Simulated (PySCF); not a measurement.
## What a change does: single-point calculation on HBr

System: HBr, charge +2, multiplicity 3.
Method of run A: UKS PBE0-D4/def2-QZVPP (PySCF 2.14.0).

Text and figures count atoms from 1; the logs count them from 0 in places.

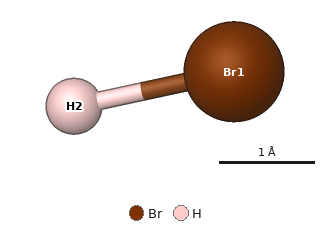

Fig. 1: The input geometry (ball-and-stick view, seen at an oblique angle; atoms are numbered from 1 in the order of the input). Bond lengths as drawn: Br–H 1.78 Å.

### Input file, run A
```python
import json, numpy as np
from pyscf import gto, scf, dft, mp, cc, lib
mol = gto.M(atom="""
Br     0.000000     0.000000     0.000000
H      0.000000     0.000000     1.778400
""", basis='def2-QZVPP', charge=2, spin=2, verbose=3, max_memory=4000)
def mean_field(mol):
    mf = dft.UKS(mol, xc='pbe0')
    mf.grids.level = 3
    mf.disp = "d4"
    mf.conv_tol = 1e-9; mf.chkfile = None; mf.max_cycle = 100
    return mf
last = {}
def solved(mol):
    mf = mean_field(mol); mf.kernel(last.get('dm'))
    if not mf.converged: mf = mf.newton().run(mf.mo_coeff, mf.mo_occ).undo_soscf()
    for _ in range(2 if mol.verbose or not last else 0):   # follow an internal instability downhill
        mo, _, stable, _ = mf.stability(return_status=True)
        if stable: break
        mf.kernel(mf.make_rdm1(mo, mf.mo_occ))
        if not mf.converged: mf = mf.newton().run(mf.mo_coeff, mf.mo_occ).undo_soscf()
    assert mf.converged
    last['dm'] = mf.make_rdm1()
    return mf
out = {}
def energy(mol, gradient=False):
    mf = out['mf'] = solved(mol)
    e = mf.e_tot
    out.update(e=e, ref=mf.e_tot)
    if not gradient: return e
    return e, mf.nuc_grad_method().kernel()
print('Total energy: %.8f Eh' % energy(mol))
mf = out.pop('mf')
out['s2'] = mf.spin_square()[0]
out['dipole'] = mf.dip_moment(unit='Debye').tolist()
out['x'] = mol.atom_coords(unit='angstrom').tolist()
json.dump(out, open('result.json', 'w'))
```

Command:
```bash
OMP_NUM_THREADS=2 python input.py
```

Hardware: 2 threads of Intel Xeon @ 2.50GHz (Skylake/Cascade Lake), 189 GiB of memory available, shared host.

### Output (run A)
```
WARN: HOMO -0.324031570177026 >= LUMO -0.324031570177945
converged SCF energy = -2573.30992411276  <S^2> = 2.0107205  2S+1 = 3.0071385
<class 'pyscf.dft.uks.UKS'> wavefunction is stable in the internal stability analysis
Total energy: -2573.30992411 Eh
WARN: System has nonzero charge 2; the dipole moment is origin-dependent.
Location of origin: [0. 0. 0.]
Dipole moment(X, Y, Z, Debye):  0.00000,  0.00000,  3.77188
```

For run B the input was changed thus:
```diff
-    mf = dft.UKS(mol, xc='pbe0')
+    mf = dft.UKS(mol, xc='pbe')
```

How does run B compare with run A?

The total energies belong to different methods, so their difference says nothing on which is more stable or more accurate. The functional changes from PBE0 to PBE.

### Output (run B)
```
WARN: HOMO -0.287899298422456 >= LUMO -0.287899298423
converged SCF energy = -2573.22606765477  <S^2> = 2.008688  2S+1 = 3.0057864
<class 'pyscf.dft.uks.UKS'> wavefunction is stable in the internal stability analysis
Total energy: -2573.22606765 Eh
WARN: System has nonzero charge 2; the dipole moment is origin-dependent.
Location of origin: [0. 0. 0.]
Dipole moment(X, Y, Z, Debye): -0.00000, -0.00000,  3.64917
```

### The two runs side by side

| quantity | run A | run B |
| --- | --- | --- |
| outcome | converged | converged |
| total energy (hartree) | −2573.309924 | −2573.226068 |
| ⟨S²⟩ | 2.011 | 2.009 |
| wall time (shared host) | 78 s | 68 s |
